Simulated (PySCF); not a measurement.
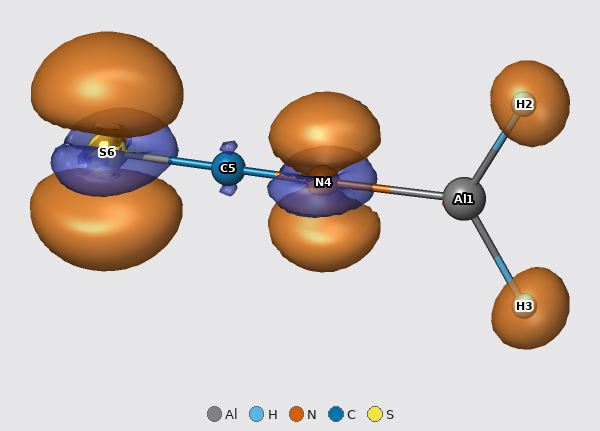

Figure 1: AlH2(NCS) (CH$_{2}$AlNS). Fukui function f⁻ = ρ(N) − ρ(N−1) at fixed geometry, surfaces at ±0.03 e/Å³ (orange positive, blue negative).

PySCF calculation, TPSSh/6-31+G*, gas phase; geometry: GFN2-xTB. No frequency check shows the geometry to be a minimum.

Coordinates in Å:

```
Al1     -2.3106   -0.0004   -0.0043
H2      -3.0597   -1.3507   -0.0188
H3      -3.0734    1.3197   -0.0203
N4      -0.5208    0.0071    0.0197
C5       0.6838    0.0035    0.0085
S6       2.2321   -0.0022   -0.0059
```

Which atoms respond most to the removal of an electron?

f⁻ (Hirshfeld-condensed) is largest on S6 (0.45); the vertical ionisation energy is 9.41 eV. Condensed values hint at sites of electrophilic attack but needn't mark the atom that reacts. Orbital relaxation makes it negative in places (0.12 e in all).

The PySCF run behind this (6 atoms in its input) took 5.8 min (wall time) on one thread of Arm Neoverse N1. The host was shared with other jobs.
